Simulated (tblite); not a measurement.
# Run report: CHF3, frequency calculation

System: CHF3 (fluoroform).
Method: GFN2-xTB harmonic vibrations, gas phase (tblite 0.8.0).

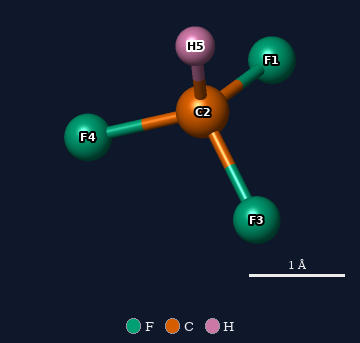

*The structure as given in the input (ball-and-stick view, seen at a tilt; atoms are numbered from 1 in the order of the input).*

Bond lengths as drawn: C–F 1.33 Å and C–H 1.10 Å.

**Input**
```
{"job": {"kind": "ir", "xc": "GFN2-xTB", "basis": "xTB"}, "charge": 0, "multiplicity": 1}
F      1.099419    -0.606904    -0.382672
C      0.004435     0.006003     0.051416
F     -1.050994    -0.699763    -0.336710
F     -0.059662     1.204178    -0.517341
H      0.024045     0.102192     1.150937
```

The first line tells a small driver script what to run in tblite; the rest is the geometry in Å.

Run as:
```bash
OMP_NUM_THREADS=1 python <driver script> task.json out
```

**Output**
```
mode    cm-1     km/mol
  1     449.6     13.45
  2     450.4     13.43
  3     617.6     42.90
  4    1055.0    124.65
  5    1088.9    293.35
  6    1089.3    294.70
  7    1243.7     45.39
  8    1245.0     44.12
  9    2895.7     25.61
ZPE 60.622  H(298)-E 72.607  G(298)-E -5.415 kJ/mol  S 261.69 J/(mol K)
```

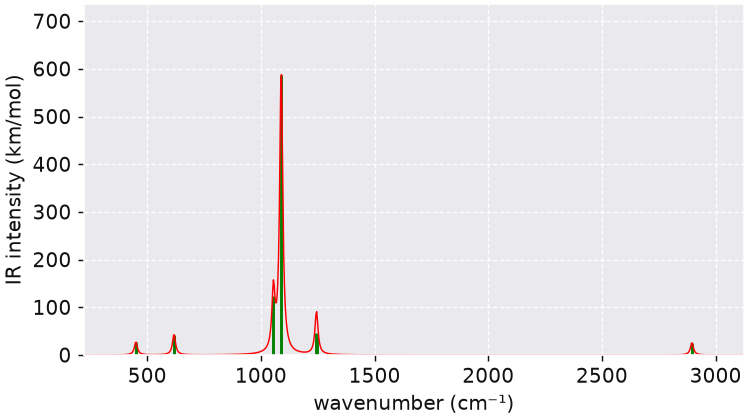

*Harmonic infrared spectrum, unscaled: sticks (degenerate modes added up, dark ones marked on the axis) with a Lorentzian envelope of 16 cm⁻¹ full width, scaled to the tallest stick.*

9 modes from 450 to 2896 cm⁻¹, none imaginary. The strongest line is at 1089 cm⁻¹ (588 km/mol). All modes, in cm⁻¹ (km/mol): 450 (13.4), 450 (13.4), 618 (43), 1055 (125), 1089 (293), 1089 (295), 1244 (45), 1245 (44), 2896 (26).

**Key numbers**

- outcome: converged
- total energy: −458.4097 eV
- zero-point energy: 14.4890 kcal/mol
- hardware: 1 CPU thread, shared host
- peak memory: 0.19 GiB

Time and hardware: the GFN2-xTB harmonic vibrations run behind this (5 atoms in its input) needed 0.17 s (wall time) on one thread of Arm Neoverse N1. The machine was shared with other jobs.
